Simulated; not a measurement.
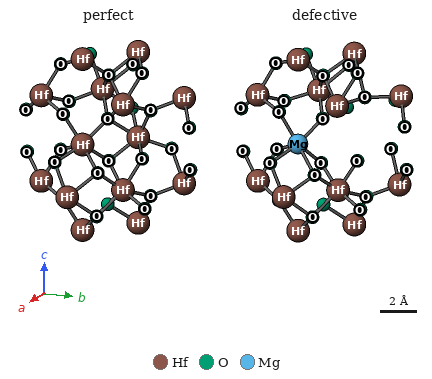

Left: perfect HfO2. Right: the same region with a pair of point defects, after relaxing the atoms in a supercell of 96 sites. Style: ball-and-stick. Shown: the atoms within 5.4 Å of one point, in a slice 5.0 Å thick across the line of sight, slightly off an axis.

Method: DFT, PBEsol, PAW, plane waves. Set-up: plane-wave cutoff 420 eV; k-point mesh 1 × 1 × 1; mesh shifted by (0.25, 0.25, 0.25); collinear spin. Fermi-Dirac smearing of 0.01 eV. The axes drawn are those of the host's conventional cell.

> What kind of defect was made?

A hafnium atom is replaced by magnesium and a hafnium atom is taken out (a vacancy), the two sites 3.5 Å apart.

The charge state of the cell is 0.

> What does the relaxation do around it?

In the host the Hf atom has 7 O at 2.03 to 2.23 Å; the Mg atom ends with 7 O at 2.06 to 2.33 Å. Around the empty Hf site the host had 7 O at 2.03 to 2.23 Å; after relaxation the nearest atoms are 6 O at 2.21 to 2.38 Å. Of the host's atoms, an oxygen atom moves furthest from its site, by 0.76 Å. The Mg atom itself moves 0.06 Å from where it was put. The cell's net moment is 6.00 μB.

Time and hardware: the PBEsol relaxation behind this (95 atoms in its input) took 30 s of wall time on one NVIDIA GB300 GPU, with 8 threads of Arm Neoverse V2. The command was `dft run in.yaml --threads 8 --pin off --max-ram 118750MiB --runs-dir r --events-out ev --progress --plain --backend cuda --devices 0,`. The machine was shared, so the time is rough. The program was a development build.
